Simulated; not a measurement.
**One crystal, many levels of theory: GaP (zincblende (110) film, 3 layers)**

What gap does each level of theory give for GaP (zincblende (110) film, 3 layers), and in what time?

Method: density functionals, hybrids and G0W0, plane waves, PAW.

### 1. The starting structure

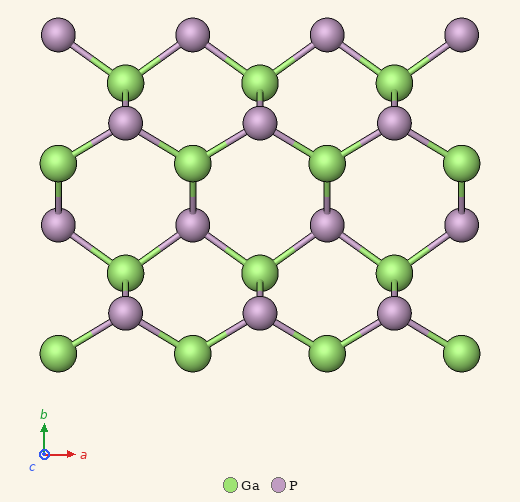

The starting structure, seen from above (gallium green, phosphorus pink). 3×2×1 cells are drawn. Some periodic images of atoms are drawn too.

The cell holds 6 atoms: 3 Ga and 3 P. Cell: a = 3.854 Å, b = 5.450 Å, c = 31.600 Å, α = 90.0°, β = 90.0°, γ = 90.0°. It derives from GaP. Vacuum lies along c.

The structure was relaxed with LDA (ions only). The runs that relaxed it are not among those shown. The default PAW set here is soft_2. Its files were made with PBE. The Coulomb interaction is cut off across the vacuum.

### 2. LDA on the 6×4×1 mesh

Levels along a band path and on the mesh show where this functional puts the band edges.

This step: DFT, LDA, plane waves, PAW.

input.yaml reads:

```yaml
crystal:
  lattice:
    - [3.8540855109, 0.0, 0.0]
    - [0.0, 5.4505, 0.0]
    - [0.0, 0.0, 31.6]
  atoms:
    - { symbol: Ga, position: [0.0, 0.0376950748, 0.4510098201] }
    - { symbol: P, position: [0.5, 0.2501788372, 0.433708697] }
    - { symbol: Ga, position: [0.5, 0.4601960473, 0.5] }
    - { symbol: P, position: [0.0, 0.7140561288, 0.5] }
    - { symbol: Ga, position: [0.0, 0.0376950748, 0.5489901799] }
    - { symbol: P, position: [0.5, 0.2501788372, 0.566291303] }
  periodic: [true, true, false]
kpoints:
  mp_grid: { grid: [6, 4, 1] }
  band_path:
    path: [[0, 0, 0], [0.5, 0, 0], [0.5, 0.5, 0], [0, 0.5, 0], [0, 0, 0]]
    npoints: 6
hamiltonian:
  xc: lda
scf:
  occupations: { method: fermi_dirac, width: 0.02 }
  n_extra_bands: 6
output:
  eigenvalues: true
  write_density: true
  write_potential: true
  elf: true
  volumetric_format: npy
```

Command:

```
dft run input.yaml --threads 3 --pin off --max-ram 64512MiB --backend cuda --events-out ev --progress --plain --runs-dir out --devices 1 --max-vram 24GiB  # rebuilt from the run's record
```

Numbers of over 12 decimals in the logs are rounded to 6 here.

The log of the run:

```text
scf.n_extra_bands = 6 over 27 filled bands (N_el = 54.0): the run solves 33 bands
GPUs: using 1 of 1 available (devices: 1).
Engine: dft, x86_64-unknown-linux-gnu
Pseudopotentials: kind: paw
Pseudopotential: Ga, paw, valence charge 13, recommended cutoff 420 eV (normal), Ga.paw
Pseudopotential: P, paw, valence charge 5, recommended cutoff 420 eV (normal), P.paw
Functional definition: SPW92
  exchange = slater_x
  correlation = pw_c
device memory: the entry about to start is reckoned to put 6.5 GiB on a device that reports 52.5 GiB free (of which the cap on the GPU budget leaves the run 24.0 GiB)
GPU FFT provider: cuFFT
GPU libraries: cuBLAS 13.8.2, cuFFT 12.4.0, cuSOLVER 12.3.4
Crystal: 6 atoms, lattice volume = 663.812 Å³
Basis set: ecut = 420 eV, 12991 PW (Γ)
Bands: 33, of which v1, the nominal top of the filled ones, is band 27 counted from 1 (26 counted from 0)
Symmetry: 4 space group operations
Space group: Pmm2 (ITA 25), of the structure as read, at distance tolerance 8.7e-5 Å
k-points: 12 of 24 (time reversal used)
Non-local potential: Ga, projectors of the file, l = 0: 2, l = 1: 2, l = 2: 3, l = 3: 1
Non-local potential: P, projectors of the file, l = 0: 2, l = 1: 2, l = 2: 2
PAW form: soft (Blöchl's): semilocal exchange-correlation on the pseudo side does not see the compensation charge
PAW frozen core: Ga, regenerated for the run's functional, and the local potential with it (the file was generated under x = pbe(κ = 0.804, μ = 0.219515), c = pbe(β = 0.066725))
PAW frozen core: P, regenerated for the run's functional, and the local potential with it (the file was generated under x = pbe(κ = 0.804, μ = 0.219515), c = pbe(β = 0.066725))
PAW one-centre angular grid: Ga, 590 points (default); XC on 64 Gauss nodes
PAW one-centre angular grid: P, 110 points (default); XC on 64 Gauss nodes
Initial density: superposition of atomic densities (neutral atoms: chi_scale 0, normalization atom), corrected by the library's trained network
Initial wavefunctions: pseudopotential atomic-orbital guess
GPU buffer pool allocated for 233280 grid points (all kernels)
GPU transforms: local potential and band sums: pruned to the plane-wave sphere, on 25×40×216
Functional: x = slater, c = lda
SCF iter   1: F=—  HF=-13298.524043 eV  |F-HF|=—  |Δ(HF+E_count)|=         —  Δρ=2.43e-3  dr2=3.35e-2  ethr=1.77e-3  ⟨swp⟩=12.5  Hψ=2677  notcnv=0
preconditioner: auto → Resta (q_TF=auto, 1.796 Å⁻¹)  ε∞=1.6  [insulator: Δε(μ)=0.260 eV  Ē_g=13.354 eV  σ=0.020 eV  W_gap=1.00  n_scr=58 (ndim 8)  ℏωp=10.6 eV  f_vac=0.760  D(μ)=0.01/eV (n_scr^D=0)  ε∞_Penn≈1.6  vacuum switching on, ρ_ref=1.3e-2 e/Å³]
SCF iter   2: F=—  HF=-13298.514506 eV  |F-HF|=—  |Δ(HF+E_count)|=   9.54e-3  Δρ=1.35e-3  dr2=7.50e-3  ethr=6.21e-5  ⟨swp⟩=4.2  Hψ=937  notcnv=0  defer=17
SCF iter   3: F=—  HF=-13298.513894 eV  |F-HF|=—  |Δ(HF+E_count)|=   6.12e-4  Δρ=4.62e-4  dr2=2.29e-3  ethr=1.39e-5  ⟨swp⟩=3.2  Hψ=901  notcnv=0  defer=17
SCF iter   4: F=—  HF=-13298.513613 eV  |F-HF|=—  |Δ(HF+E_count)|=   2.81e-4  Δρ=1.09e-4  dr2=1.19e-4  ethr=4.24e-6  ⟨swp⟩=2.9  Hψ=761  notcnv=0  defer=17
SCF iter   5: F=—  HF=-13298.513549 eV  |F-HF|=—  |Δ(HF+E_count)|=   6.32e-5  Δρ=3.61e-5  dr2=2.68e-5  ethr=2.21e-7  ⟨swp⟩=2.7  Hψ=648  notcnv=0  defer=17
SCF iter   6: F=—  HF=-13298.513714 eV  |F-HF|=—  |Δ(HF+E_count)|=   1.65e-4  Δρ=1.32e-5  dr2=1.16e-6  ethr=4.96e-8  ⟨swp⟩=3.0  Hψ=766  notcnv=0  defer=17
SCF iter   7: F=—  HF=-13298.513715 eV  |F-HF|=—  |Δ(HF+E_count)|=   4.05e-7  Δρ=3.83e-6  dr2=1.05e-7  ethr=2.14e-9  ⟨swp⟩=2.6  Hψ=715  notcnv=0  defer=17
SCF iter   8: F=-13298.513715 eV  HF=-13298.513715 eV  |F-HF|=4.98e-10  |Δ(HF+E_count)|=   4.11e-8  Δρ=1.20e-6  dr2=7.32e-9  ethr=1.85e-10  ⟨swp⟩=11.8  Hψ=1437  notcnv=0
SCF 1 converged in 8 iterations: F = -13298.513715 eV  dr2 = 7.32e-9
[...]
device memory: the entry about to start is reckoned to put 4.8 GiB on a device that reports 57.9 GiB free (of which the cap on the GPU budget leaves the run 24.0 GiB)
NSCF: frozen V_eff on 25 k-points, pencils in batches of 32, up to order 148
WARN: The output density's exchange-correlation potential varies sharply where the density is thin. Do not read a vacuum level from v_tot or v_xc, or from such a field of the output density. On a cell that repeats whose density bears no net charge and no dipole along the vacuum's axis use v_es (v_loc + v_h of the components); under efield.dipole_correction with no amplitude use v_es + v_field, which holds any externa [...]
SCF converged after 8 iterations
Free energy (F): -13298.513715 eV
Harris-Foulkes:  -13298.513715 eV  (|F-HF|=4.98e-10)
Internal energy: -13298.513695 eV  (E = F + TS)
E sigma→0 (E₀):  -13298.513705 eV
Entropy (-TS):   -0.000020 eV (-0.003 meV/atom)
Fermi energy:    -5.491977 eV
--- Per-component energies (eV) ---
  E_band       = -850.677012
  E_kinetic    = 554.531298
  E_local      = -84786.581554  (includes V_loc(G=0)·N_el)
  E_nonlocal   = 1384.310775
  E_hartree    = 41806.681098
  E_xc         = -386.878665
  E_vxc        = -354.261604  (∫ρ·V_xc dr)
  E_paw        = -7356.004279  (= ΣΔE_a)
  E_vpaw       = -1262.044775  (= ΣTr[D̂ρ^β])
  E_aug_tail   = -0.000356  (compensation charges beyond the density's cutoff)
  E_ewald      = 35479.890495
  E_core_change = 5.537494  (= ΣΔE_core)
  E_smearing   = -0.000020  (= −TS)
  E_closure    = 0.000000  (closes the sum)
  Σ components = -13298.513715   (vs F -13298.513715, Δ=0.00e0)
--- Band table (eV; the first three rows and the last of 12) ---
[... rows of the band table ...]
```

Wall time 4.7 s (1 × NVIDIA H100 80GB HBM3 (shared by 3 runs) with 3 threads of AMD EPYC 7R13 (Zen 3), shared host); peak memory 1.2 GiB; 6.7 s of CPU time.

The column dr2 measures how far the density is from self-consistency, as an energy; F and HF (Harris–Foulkes) agree once it is small.

Numbers from this step:

```yaml
filled_bands: 27
gap: 0.2889 eV
valence_top_at: Γ
conduction_bottom_at: X
least_direct_gap: 0.6325 eV
cell_height: 31.60 Å
thickness_between_outer_atoms: 4.190 Å
ionisation_potential_top_face: 5.636 eV
electron_affinity_top_face: 5.348 eV
```

Over mesh and path the gap is 0.289 eV, from k = Γ to k = (0.500, 0.000, 0.000). The least direct gap found is 0.633 eV, at k = (0.500, 0.000, 0.000). The program's warnings for this run: xc potential rough in thin density.

### 3. LDA+SOC on the 6×4×1 mesh

This run has two-component orbitals with spin-orbit coupling.

This step: DFT, LDA with spin-orbit coupling, plane waves, PAW.

input.yaml, the sections that differ from step 2:

```yaml
kpoints:
  mp_grid: { grid: [6, 4, 1] }
  band_path:
    path: [[0.0, 0.0, 0.0], [0.5, 0.0, 0.0], [0.5, 0.5, 0.0], [0.0, 0.5, 0.0]]
    npoints: 1
scf:
  occupations: { method: fermi_dirac, width: 0.02 }
  n_extra_bands: 12
magnetization:
  noncollinear: true
  spin_orbit: true
output:
  eigenvalues: true
# crystal, hamiltonian: as in step 2
```

The log of the run:

```text
[...]
GPUs: using 1 of 1 available (devices: 1).
[...]
non-collinear run that drives no moment, with spin-orbit: no starting moment large enough to seed its density (crystal.atoms[].spin), no starting occupations that ask for one, no magnetisation constraint and no magnetic field, so the semilocal B_xc is pinned to zero
[...]
GPU FFT provider: cuFFT
GPU libraries: cuBLAS 13.8.2, cuFFT 12.4.0, cuSOLVER 12.3.4
Crystal: 6 atoms, lattice volume = 663.812 Å³
Basis set: ecut = 420 eV, 12991 PW (Γ)
Bands: 66, of which v1, the nominal top of the filled ones, is band 54 counted from 1 (53 counted from 0)
Symmetry: 4 space group operations + 4 with time reversal
[...]
k-points: 12 of 24 (time reversal used)
Projection manifold: j_resolved (fully-relativistic pseudo-atomic orbitals)
[...]
GPU buffer pool allocated for 233280 grid points (all kernels)
[...]
concurrent solve slots: 2 of 3 are kept, ahead of what memory takes: no pass of the eigensolver takes more rounds on 2
[...]
NSCF: frozen V_eff on 4 k-points
SCF converged after 9 iterations
Magnetization: |M| = 0.0000 μB,  M = (+0.0000, +0.0000, +0.0000) μB
Absolute magnetization: 0.0000 μB (∫|m|)
  site 0: m = (+0.0000, +0.0000, +0.0000) μB, |m| = 0.0000 μB  (R = 0.95 Å)
  site 1: m = (+0.0000, +0.0000, +0.0000) μB, |m| = 0.0000 μB  (R = 0.95 Å)
  site 2: m = (+0.0000, +0.0000, +0.0000) μB, |m| = 0.0000 μB  (R = 0.98 Å)
  site 3: m = (+0.0000, +0.0000, +0.0000) μB, |m| = 0.0000 μB  (R = 0.97 Å)
  site 4: m = (+0.0000, +0.0000, +0.0000) μB, |m| = 0.0000 μB  (R = 0.95 Å)
  site 5: m = (+0.0000, +0.0000, +0.0000) μB, |m| = 0.0000 μB  (R = 0.95 Å)
Free energy (F): -13298.743868 eV
[...]
Internal energy: -13298.743849 eV  (E = F + TS)
E sigma→0 (E₀):  -13298.743858 eV
Entropy (-TS):   -0.000020 eV (-0.003 meV/atom)
Fermi energy:    -5.492109 eV
[...]
--- Band table (eV; the first three rows and the last of 12) ---
[... rows of the band table ...]
```

Run time: 4.4 s. Hardware: 1 × NVIDIA H100 80GB HBM3 (shared by 3 runs) with 3 threads; peak memory 1.2 GiB.

Numbers from this step:

* gap: 0.2895 eV
* valence top at: Γ
* conduction bottom at: X
* least direct gap: 0.6333 eV
* cell height: 31.60 Å
* thickness between outer atoms: 4.190 Å
* ionisation potential (top face): 5.637 eV
* electron affinity (top face): 5.347 eV

Over mesh and listed points the gap is 0.290 eV, from k = Γ to k = (0.500, 0.000, 0.000). The least direct gap found is 0.633 eV, at k = (0.500, 0.000, 0.000). LDA+SOC against LDA: 0.290 − 0.289 = +0.001 eV, with the same mesh, set of files (read in its fully relativistic form for the spin-orbit run) and cutoff, and both edges at the same k points. The spin-orbit run sees mesh and listed points alone, so its gap is an upper bound: the coupling can move an edge off these points, the more so as this crystal has no centre of inversion, and the change over the zone, its sign included where it is small, is not known.

### 4. HSE06 on the 6×4×1 mesh

HSE06 mixes in a quarter of exact exchange at short range.

This step: DFT, HSE06, plane waves, PAW.

input.yaml: that of step 3 with these lines changed.

```diff
@@ -19,9 +19,6 @@
 hamiltonian:
-  xc: lda
+  xc: hse06
 scf:
-  occupations: { method: fermi_dirac, width: 0.02 }
-  n_extra_bands: 12
-magnetization:
-  noncollinear: true
-  spin_orbit: true
+  occupations: { method: fixed }
+  n_extra_bands: 6
 output:
```

The log of the run:

```text
[...]
GPUs: using 1 of 1 available (devices: 1).
[...]
davidson cushion auto → on  (no smearing: the cushion is to keep the highest requested band from converging to the state above it; pin scf.eigensolver.cushion to override)
[...]
GPU FFT provider: cuFFT
GPU libraries: cuBLAS 13.8.2, cuFFT 12.4.0, cuSOLVER 12.3.4
Crystal: 6 atoms, lattice volume = 663.812 Å³
Basis set: ecut = 420 eV, 12991 PW (Γ)
[...]
Free energy (F): -13619.412648 eV
Frozen-core exchange: fock
[...]
Internal energy: -13619.412648 eV  (E = F + TS)
E sigma→0 (E₀):  -13619.412648 eV
Fermi energy:    -5.896262 eV
[...]
--- Band table (eV; the first three rows and the last of 12) ---
[... rows of the band table ...]
  the weakly bound empty levels are not read free of the cell's end (exact_exchange)
```

It took 28 s on 1 × NVIDIA H100 80GB HBM3 (shared by 3 runs) with 3 threads; peak memory 1.9 GiB; 42 s of CPU time.

Numbers from this step:

| Quantity | Value |
| --- | --- |
| gap | 0.9747 eV |
| valence top at | Γ |
| conduction bottom at | X |
| least direct gap | 1.387 eV |
| ionisation potential (top face) | 5.896 eV |
| electron affinity (top face) | 4.921 eV |
| exact-exchange fraction | 0.25 |

Over mesh and listed points the gap is 0.975 eV, from k = Γ to k = (0.500, 0.000, 0.000). The least direct gap found is 1.387 eV, at k = (0.500, 0.000, 0.000). HSE06 against LDA: 0.975 − 0.289 = +0.686 eV. The runs also differ in occupations, so how much of this comes from the functional alone is not known.

### 5. G0W0@LDA, 6×4×1 mesh, 700 empty bands, screening to 60 eV

G0W0 replaces the xc potential by a self-energy built once from the orbitals of the start. Levels are corrected in the window of bands that the input names, at points of the mesh.

This step: G0W0 on LDA, plane waves, PAW.

input.yaml: that of step 4 with these lines changed.

```diff
@@ -15,11 +15,12 @@
   mp_grid: { grid: [6, 4, 1] }
-  band_path:
-    path: [[0.0, 0.0, 0.0], [0.5, 0.0, 0.0], [0.5, 0.5, 0.0], [0.0, 0.5, 0.0]]
-    npoints: 1
 hamiltonian:
-  xc: hse06
+  xc: lda
 scf:
   occupations: { method: fixed }
-  n_extra_bands: 6
-output:
-  eigenvalues: true
+  convergence: { dr2_threshold: 1.0e-10 }
+gw:
+  n_empty_bands: 700
+  ecut_chi: 60.0
+  qp_bands: [v2, c2]
+  qp_kpoints: band_edges
+  screening: { model: contour_deformation }
```

The log of the run:

```text
GPUs: using 1 of 1 available (devices: 1).
[...]
GPU FFT provider: cuFFT
GPU libraries: cuBLAS 13.8.2, cuFFT 12.4.0, cuSOLVER 12.3.4
Crystal: 6 atoms, lattice volume = 663.812 Å³
Basis set: ecut = 420 eV, 12991 PW (Γ)
Bands: 33, of which v1, the nominal top of the filled ones, is band 27 counted from 1 (26 counted from 0)
[... 1 set-up line as in the run before ...]
[...]
k-points: 12 of 24 (time reversal used)
[...]
1    29     -3.3472    -9.0550    -3.5483   -13.3967  0.7262    -2.5289    -2.5539  root
[...]
11    26     -6.1687   -15.3573     1.4509   -13.5554  0.7077    -6.5247    -6.5196  root
    11    27     -5.9271   -15.2425     1.6722   -13.1657  0.6979    -6.3377    -6.3317  root
    11    28     -4.5662    -7.5205    -3.3419   -11.5370  0.7327    -3.8718    -3.8915  root
    11    29     -2.6776    -8.1146    -3.9496   -12.8172  0.7233    -1.9061    -1.9247  root
[key lines of the parts left out:]
SCF converged after 10 iterations
Free energy (F): -13298.513712 eV
Fermi energy:    -5.636430 eV
```

It took 59 s on 1 × NVIDIA H100 80GB HBM3 (shared by 3 runs) with 3 threads; peak memory 4.4 GiB.

This step gave:

```yaml
bands_summed: 727
plane_waves_in_the_screening_matrix: 717
g0w0_gap_over_the_corrected_points: 1.138 eV
k_of_the_valence_top: 0, 0, 0
k_of_the_conduction_bottom: -0.5, 0, 0
starting_gap_on_the_mesh: 0.2888 eV
z_at_the_valence_top: 0.7265
z_at_the_conduction_bottom: 0.7410
least_direct_g0w0_gap_over_the_corrected_points: 1.614 eV
```

Over all 12 irreducible mesh points the G0W0 gap is 1.138 eV, from k = Γ to k = (-0.500, 0.000, 0.000). The LDA gap of this run on the mesh is 0.289 eV. The two states that bound the G0W0 gap lie that far apart at the start, so the correction of the gap is 1.138 − 0.289 = +0.849 eV.

### 6. Gap and time by level

Each gap is the least one over the points named; times are wall times on shared hosts, not benchmarks. A G0W0 time includes the run's own self-consistent start. Runs with listed points see these and the mesh alone, so an edge that moves elsewhere is missed. Symmetry makes (0.500, 0.000, 0.000) and (-0.500, 0.000, 0.000) one point.

```
   level   mesh       files, cutoff  bands summed, screening                          points  gap (eV)  valence top       conduction bottom  least direct gap (eV)   time
     LDA  6×4×1  soft_2 PAW, 420 eV                        -                   mesh and path     0.289            Γ   (0.500, 0.000, 0.000)                  0.633  4.7 s
 LDA+SOC  6×4×1  soft_2 PAW, 420 eV                        -          mesh and listed points     0.290            Γ   (0.500, 0.000, 0.000)                  0.633  4.4 s
   HSE06  6×4×1  soft_2 PAW, 420 eV                        -          mesh and listed points     0.975            Γ   (0.500, 0.000, 0.000)                  1.387   28 s
G0W0@LDA  6×4×1  soft_2 PAW, 420 eV               727, 60 eV  all 12 irreducible mesh points     1.138            Γ  (-0.500, 0.000, 0.000)                  1.614   59 s
```

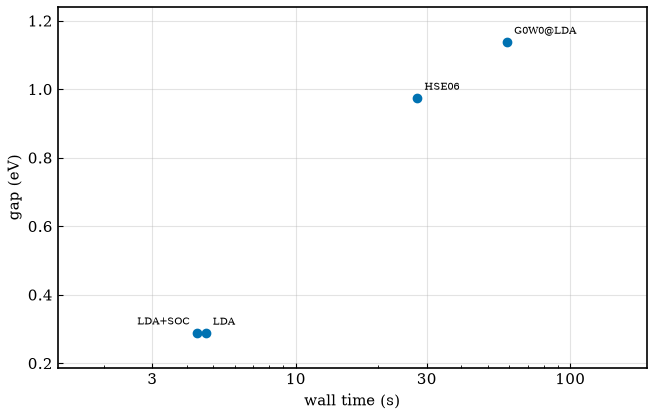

Gap against wall time for the runs shown as steps.

### 7. What came out

```
LDA, over mesh and path                       : 0.289 eV
LDA+SOC, over mesh and listed points          : 0.290 eV
HSE06, over mesh and listed points            : 0.975 eV
G0W0@LDA, over all 12 irreducible mesh points : 1.138 eV
known limits                                  : finite bands, screening cutoff and k mesh; no spin-orbit coupling in G0W0; d shells not analysed
```

The rows run from 0.289 eV (LDA) to 1.138 eV (G0W0@LDA). They differ in the points over which the gap was sought as well as in level, so only pairs that share these are like for like. LDA+SOC against LDA: 0.290 − 0.289 = +0.001 eV, with the same mesh, set of files (read in its fully relativistic form for the spin-orbit run) and cutoff, and both edges at the same k points. The spin-orbit run sees mesh and listed points alone, so its gap is an upper bound: the coupling can move an edge off these points, the more so as this crystal has no centre of inversion, and the change over the zone, its sign included where it is small, is not known. G0W0@LDA moves the gap of its own start on the mesh by 1.138 − 0.289 = +0.849 eV, between the same two levels. Both edges that LDA shows over mesh and path lie at k points where levels were corrected. Levels at other points were not corrected, so a lower G0W0 gap elsewhere in the zone is not ruled out. What spin-orbit coupling does to the G0W0 levels was not computed, so no sum with the G0W0 gap is formed. For G0W0@LDA: no second run with other bands and screening cutoff is shown, so the distance to the basis limit is not known. The G0W0 runs are scalar-relativistic. One-shot GW is known to converge slowly in bands for compounds with shallow d shells. The cell holds Ga; the filling of the d shell and its place against the gap were not analysed here. No pair of G0W0 runs that differ in the mesh alone is shown (6×4×1 is a supercell whose nearest images lie 22 Å apart), so the error from the mesh is not known here. G0W0 is shown with one set of atomic data (soft_2 PAW), so the error from the files is not known here.

[Paths, hosts, dates, memory and timing lines, banners, echoed tables and standing remarks are left out of the program output.]

[Logs are printed without paths, hosts, clocks, repeated set-up lines and the standing remarks that a program may print on its own settings, such as how far it seeks lower states.]

[Runs of the session that timed out or met a known fault of the program may be left out.]

[Cells called generated may have been cut or substituted from an entry of the Crystallography Open Database or the Materials Project.]

[Hosts, paths, dates, database ids (printed as entryN), source tags and the programs' standing remarks are cut or masked in the printed files.]
